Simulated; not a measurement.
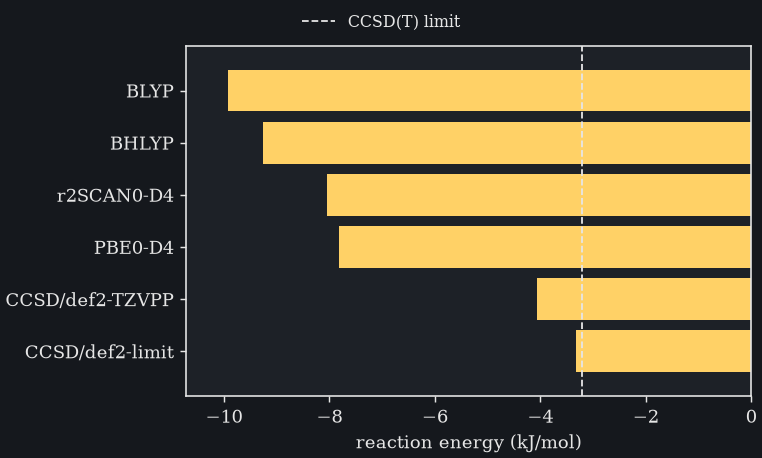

Electronic reaction energy of CH₇BSeSi (C[Se]B[SiH3]) + CH₄S (CS) → CH₇BSSi (CSB[SiH3]) + CH₄Se (C[SeH]) (SMILES in brackets) at several levels (functionals in def2-TZVPP unless a basis is named), isolated molecules at PBE0-D4 triple-zeta geometries, minima by their frequencies, no zero-point or thermal terms. The line is frozen-core CCSD(T) at the basis limit (MP2 extrapolated from triple and quadruple zeta, plus CCSD(T) less MP2 in a smaller set). No dispersion term is added to BLYP and BHLYP. The distance of CCSD/def2-TZVPP to the limit includes basis error.

Which level comes closest to the line (CCSD(T) limit), and which misses most?

Closest CCSD/def2-limit (−3.3 kJ/mol), against −3.2 kJ/mol; farthest BLYP (−9.9 kJ/mol).

What range do the values span, the line included?

From −9.9 kJ/mol (BLYP) to −3.2 kJ/mol (CCSD(T) limit).

Known limits of this run: no scalar relativity up to krypton; outer-core shells are correlated without core-valence functions, which makes the correlated values less sure; one conformer of each flexible molecule.
